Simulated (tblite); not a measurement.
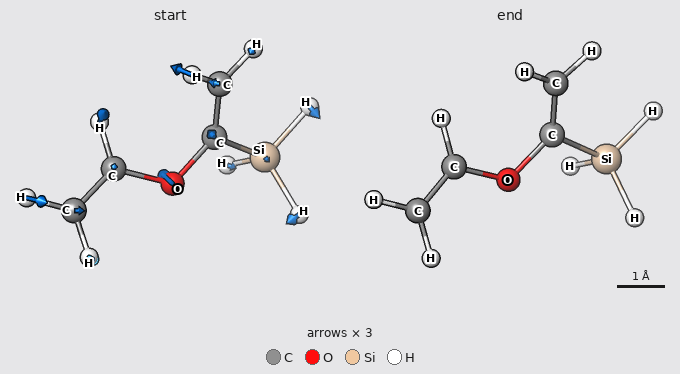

The structure of C4H8OSi before (left) and after (right) a relaxation, at one scale. The blue arrows give the displacements, magnified 3 times.

The picture is a ball-and-stick view, seen from a free direction.

Method: GFN2-xTB geometry optimisation, gas phase in tblite. 

Question: What changed between the two?

Answer: The O atom moves most after the best rigid fit: 0.30 Å. By element the largest moves are O 0.30 Å, H 0.29 Å, C 0.10 Å, Si 0.05 Å. Among the contacts that change: C–O 1.404 → 1.372 Å, H–Si 1.491 → 1.464 Å, C–C 1.348 → 1.323 Å, C–Si 1.874 → 1.893 Å. Among the angles between lasting bonds that change: O–C–Si 114.3° → 108.7°, C–C–Si 122.7° → 126.3°, C–C–H 121.2° → 124.1°. Among other motions, groups turn about C–O by about 25°. Over 75 geometry steps the energy falls by 3.06 kcal/mol.

Cost: the GFN2-xTB geometry optimisation behind this (14 atoms in its input) needed 0.39 s of wall time on one thread of Arm Neoverse V1, with a peak memory of 0.18 GiB. The host was shared, so the time is rough.
